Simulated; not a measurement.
# Run report: ScCu, single-point calculation

System: ScCu (2 atoms in the cell).
Method: DFT PBE, scalar-relativistic, plane waves, PAW, no spin polarisation.

It belongs to a series of runs on one base structure; here: volume 17.362 Å³/atom.

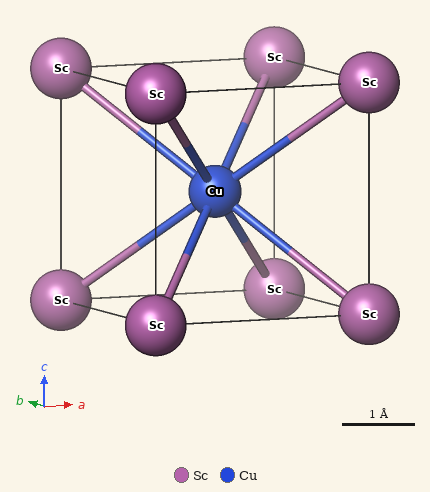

Figure 1. The structure (ball-and-stick view of the cell of the calculation, seen slightly off an axis). Near neighbours in the crystal (not all of them lie inside the picture): Sc has 8 Cu at 2.83 Å; Cu has 8 Sc at 2.83 Å.

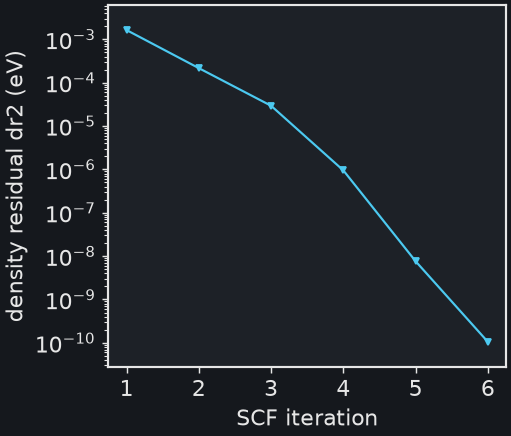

Figure 2. Convergence of the self-consistent field: density residual dr2 against the SCF iteration. The residual falls at every step.

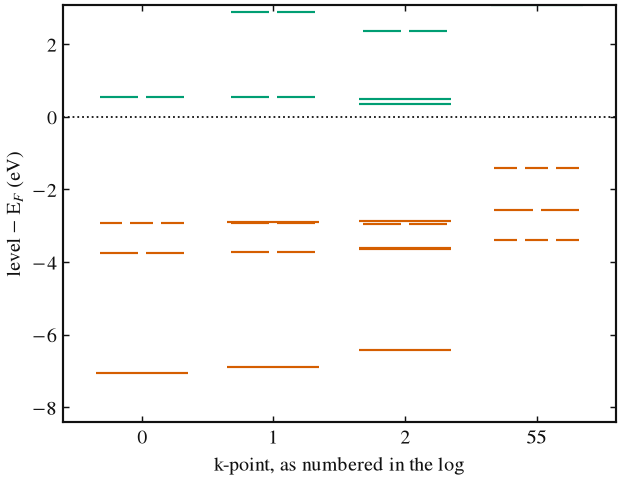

Figure 3. Kohn–Sham levels near the Fermi level (dotted) at the few k-points that the log prints; levels within 0.02 eV of each other stand side by side. The system is metallic on the full mesh.

These pictures come from the run below.

The input:
```yaml
crystal:
  lattice:
    - [3.2624557399, 0.0, 0.0]
    - [0.0, 3.2624557399, 0.0]
    - [0.0, 0.0, 3.2624557399]
  atoms:
    - { symbol: Sc, position: [0.0, 0.0, 0.0] }
    - { symbol: Cu, position: [0.5, 0.5, 0.5] }
basis:
  ecutwfc: 420
  ecutrho_ratio: 4
kpoints:
  mp_grid: { grid: [10, 10, 10] }
hamiltonian:
  xc: pbe
scf:
  occupations: { method: gaussian, width: 0.05 }
output:
  forces: true
  stress: true
  eigenvalues: true
```

Command:
```bash
dft run input.yaml --threads 8 --pin off --max-ram 15360MiB --backend cpu --events-out ev --progress --plain --runs-dir out
```

Log:
```
Engine: dft, aarch64-unknown-linux-gnu
Pseudopotentials: kind: paw
Pseudopotential: Sc, paw, valence charge 11, recommended cutoff 420 eV (normal), Sc.paw
Pseudopotential: Cu, paw, valence charge 19, recommended cutoff 420 eV (normal), Cu.paw
Functional definition: PBE
  parameter kappa = 0.804
  parameter beta = 0.06672455060314922
  exchange = pbe_x(kappa = kappa, mu = beta*pi^2/3)
  correlation = pbe_c(beta = beta)
Crystal: 2 atoms, lattice volume = 34.724 Å³
Basis set: ecut = 420 eV, 691 PW (Γ), exchange–correlation on 48×48×48 points (8 copies of the dense FFT grid, shifted against one another)
Bands: 19, of which v1, the nominal top of the filled ones, is band 15 counted from 1 (14 counted from 0)
Symmetry: 48 space group operations
Space group: Pm-3m (ITA 221), of the structure as read, at distance tolerance 3.3e-5 Å
k-points: 56 of 1000
Non-local potential: Sc, projectors of the file, l = 0: 3, l = 1: 2, l = 2: 3, l = 3: 1
Non-local potential: Cu, projectors of the file, l = 0: 3, l = 1: 2, l = 2: 3, l = 3: 1
PAW form: soft (Blöchl's): semilocal exchange-correlation on the pseudo side does not see the compensation charge
PAW one-centre angular grid: Sc, 590 points (default); XC on 64 Gauss nodes
PAW one-centre angular grid: Cu, 590 points (default); XC on 64 Gauss nodes
Initial density: superposition of atomic densities (neutral atoms: chi_scale 0, normalization atom), corrected by the library's trained network
Initial wavefunctions: pseudopotential atomic-orbital guess
Functional: x = pbe(κ = 0.804, μ = 0.2195149727645171), c = pbe(β = 0.06672455060314922)
SCF iter   1: F=—  HF=-8761.550104 eV  |F-HF|=—  |Δ(HF+E_count)|=         —  Δρ=2.02e-3  dr2=1.64e-3  ethr=1.77e-3  ⟨swp⟩=3.2  Hψ=4063  notcnv=0
preconditioner: auto → none  [insulator: Δε(μ)=0.067 eV  Ē_g=4.777 eV  σ=0.050 eV  W_gap=0.59  n_scr=6 (ndim 8)  ℏωp=23.6 eV  f_vac=0.000  D(μ)=1.07/eV (n_scr^D=6)  ε∞_Penn≈25.4]
SCF iter   2: F=—  HF=-8761.549810 eV  |F-HF|=—  |Δ(HF+E_count)|=   2.95e-4  Δρ=9.41e-4  dr2=2.17e-4  ethr=5.47e-6  ⟨swp⟩=2.0  Hψ=2237  notcnv=0  defer=7
SCF iter   3: F=—  HF=-8761.549806 eV  |F-HF|=—  |Δ(HF+E_count)|=   3.32e-6  Δρ=3.57e-4  dr2=2.94e-5  ethr=7.24e-7  ⟨swp⟩=2.0  Hψ=1360  notcnv=0  defer=7
SCF iter   4: F=—  HF=-8761.549806 eV  |F-HF|=—  |Δ(HF+E_count)|=   2.90e-7  Δρ=6.79e-5  dr2=9.49e-7  ethr=9.81e-8  ⟨swp⟩=2.2  Hψ=1469  notcnv=0  defer=7
iter 5 did not close the SCF: its close was put off for the readings that it lacked (scf_convergence_deferred on its scf_iter line)
SCF iter   5: F=-8761.549807 eV  HF=-8761.549807 eV  |F-HF|=5.00e-10  |Δ(HF+E_count)|=   6.04e-7  Δρ=5.34e-6  dr2=7.61e-9  ethr=3.16e-9  ⟨swp⟩=2.2  Hψ=1387  notcnv=0  defer=7
SCF iter   6: F=-8761.549807 eV  HF=-8761.549807 eV  |F-HF|=6.91e-11  |Δ(HF+E_count)|=   3.46e-9  Δρ=8.36e-7  dr2=1.05e-10  ethr=2.54e-11  ⟨swp⟩=2.6  Hψ=3370  notcnv=0
SCF 1 converged in 6 iterations: F = -8761.549807 eV  dr2 = 1.05e-10
  greatest PAW one-centre occupation: 1.000 electrons in one spin orbital (limit 2), on the Cu atom at site 1 (counted from 0), in its partial waves of l = 0
SCF converged after 6 iterations
Free energy (F): -8761.549807 eV
Harris-Foulkes:  -8761.549807 eV  (|F-HF|=6.91e-11)
Internal energy: -8761.548560 eV  (E = F + TS)
E sigma→0 (E₀):  -8761.549183 eV
Entropy (-TS):   -0.001247 eV (-0.623 meV/atom)
Fermi energy:    12.535483 eV
--- Per-component energies (eV) ---
  E_band       = -582.021184
  E_kinetic    = 560.591126
  E_local      = -5641.768483  (includes V_loc(G=0)·N_el)
  E_nonlocal   = 467.180088
  E_hartree    = 2419.136383
  E_xc         = -194.379474
  E_vxc        = -245.334762  (∫ρ·V_xc dr)
  E_paw        = -2614.476075  (= ΣΔE_a)
  E_vpaw       = -560.961408  (= ΣTr[D̂ρ^β])
  E_aug_tail   = 0.000260  (compensation charges beyond the density's cutoff)
  E_ewald      = -3757.832384
  E_smearing   = -0.001247  (= −TS)
  E_closure    = -0.000000  (closes the sum)
  Σ components = -8761.549807   (vs F -8761.549807, Δ=0.00e0)
--- Forces (eV/Å), atoms counted from 1 ---
  atom   1  Sc    -0.00000000     0.00000000    -0.00000000
  atom   2  Cu     0.00000000    -0.00000000    -0.00000000
  max |Σ_I F_I| component: 4.63e-29 eV/Å
--- Stress (GPa, compression-positive) ---
       -0.212984      -0.000000       0.000000
        0.000000      -0.212984       0.000000
        0.000000       0.000000      -0.212984
  P = ⅓ Tr σ = -0.2130 GPa (-2.130 kbar)
--- Band table (eV; the first three rows and the last of 56) ---
  k-point 0: bands = ["-100.4008", "-57.7565", "-57.7565", "-57.7565", "-37.1680", "-15.6829", "-15.6829", "-15.6829", "5.4803", "8.7750", "8.7750", "9.6220", "9.6220", "9.6220", "13.0860", "13.0860", "15.6879", "15.6879", "15.6879"]
  k-point 1: bands = ["-100.4008", "-57.7568", "-57.7565", "-57.7565", "-37.1660", "-15.7050", "-15.6811", "-15.6811", "5.6419", "8.8107", "8.8183", "9.6108", "9.6108", "9.6313", "13.0674", "13.0728", "15.4271", "15.4271", "15.6794"]
  k-point 2: bands = ["-100.4008", "-57.7573", "-57.7565", "-57.7565", "-37.1608", "-15.7623", "-15.6764", "-15.6764", "6.1129", "8.9072", "8.9304", "9.5820", "9.5820", "9.6557", "12.8951", "13.0158", "14.8955", "14.8955", "15.6570"]
  k-point 55: bands = ["-100.4006", "-57.7585", "-57.7585", "-57.7585", "-37.1076", "-15.8499", "-15.8499", "-15.8499", "9.1536", "9.1536", "9.1536", "9.9699", "9.9699", "11.1238", "11.1238", "11.1238", "15.6070", "16.4074", "16.4074"]
```

Key numbers:

| quantity | value |
| --- | --- |
| outcome | converged |
| space group (tolerance 0.01 Å) | Pm-3m (221) |
| electrons treated | 30 |
| free energy | −8761.5498 eV |
| Fermi energy | 12.535 eV |
| gap on the k-point mesh | none (metallic) |
| pressure | −0.21 GPa |
| largest force (length of the vector) | under 0.001 eV/Å |
| hardware | 8 threads of Arm Neoverse V2, 24 GiB of memory available, shared host |
| peak memory | 0.37 GiB |
